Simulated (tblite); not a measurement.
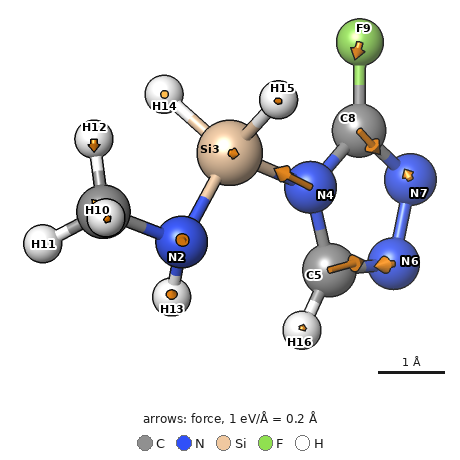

Starting geometry of C3H7FN4Si with the computed forces as orange arrows. Style: ball-and-stick. Shown from a free direction.

The calculation used GFN2-xTB geometry optimisation, gas phase (tblite). 

Q: Is this structure relaxed? If not, where do the atoms go?

A: It isn't relaxed: the largest force vector, on an N atom, is 4.07 eV/Å. The final displacements have little in common with the starting forces (cosine between the two patterns 0.18). After 137 geometry steps the energy has fallen by 20.5 kcal/mol. The largest move after the best rigid fit is that of an H atom, 0.94 Å. Largest moves by element: H 0.94 Å, F 0.70 Å, C 0.36 Å, N 0.32 Å, Si 0.28 Å. Among the contacts that change: C–N 1.367 → 1.293 Å, C–N 1.340 → 1.289 Å, N–Si 1.809 → 1.763 Å, C–H 1.129 → 1.086 Å. Bond angles that change, for instance: C–N–Si 108.4° → 122.9°, N–Si–H 108.5° → 119.1°, C–N–C 110.2° → 100.9°. Among other motions, torsion angles change about N–Si by about 20°. Cost: 1 s on 1 thread of AMD EPYC 7R43 64-Core Processor, on a shared host.
